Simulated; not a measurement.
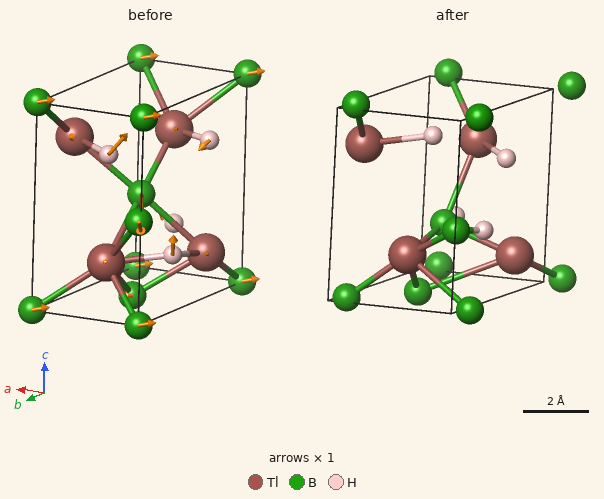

The structure of solid TlBH (a generated structure, set up in P1) (coarse preliminary run) before (left) and after (right) a relaxation, at one scale. The orange arrows give the displacements (the part carried along by the change of the cell is left out), at their true length.

Style: ball-and-stick. Shown: the cell of the calculation, from a free direction.

The calculation used DFT PBE, scalar-relativistic, plane waves, PAW. Settings: plane-wave cutoff 420 eV; k-point mesh 6 × 4 × 4; occupations gaussian; smearing width 0.1 eV; no spin polarisation; cell and atoms relaxed; force threshold 0.015 eV/Å; at most 120 steps.

Q: Summarise the run.

A: The run was cut off at its time limit before the relaxation converged, so the last structure is only a point on the way. An H atom moves most relative to the cell: 1.03 Å along [−1 −3 2]. Largest moves by element: H 1.03 Å, B 1.00 Å, Tl 0.31 Å. The volume changes by +0.8 %, with a 3.859 → 4.498 Å (+16.6 %), b 6.602 → 6.104 Å (−7.6 %), c 6.690 → 6.341 Å (−5.2 %), α 89.7° → 84.1°, β 91.7° → 96.9°, γ 91.7° → 93.4°. Among the contacts that change: B–H 2.523 → 1.179 Å, B–H 2.567 → 1.255 Å, B–Tl 2.904 → 4.132 Å, B–B 3.260 → 2.291 Å. New near contacts form: B–H (2.52 → 1.18 Å). Near contacts open: B–Tl (2.76 → 3.64 Å). Bond angles that change, for instance: B–Tl–H 136.8° → 99.9°, B–Tl–B 74.2° → 109.1°, Tl–B–Tl 177.5° → 149.4°. The space group stays P1 (No. 1). Over 10 geometry steps the energy falls by 585 meV per atom. Largest force component: 0.85 eV/Å at the start, 2.2 eV/Å at the end. The pressure goes from −1.13 to 0.16 GPa. Cost: 5.4 min on 1 thread of Intel(R) Xeon(R) Platinum 8488C (Sapphire Rapids), on a shared host, peak memory 0.62 GiB.
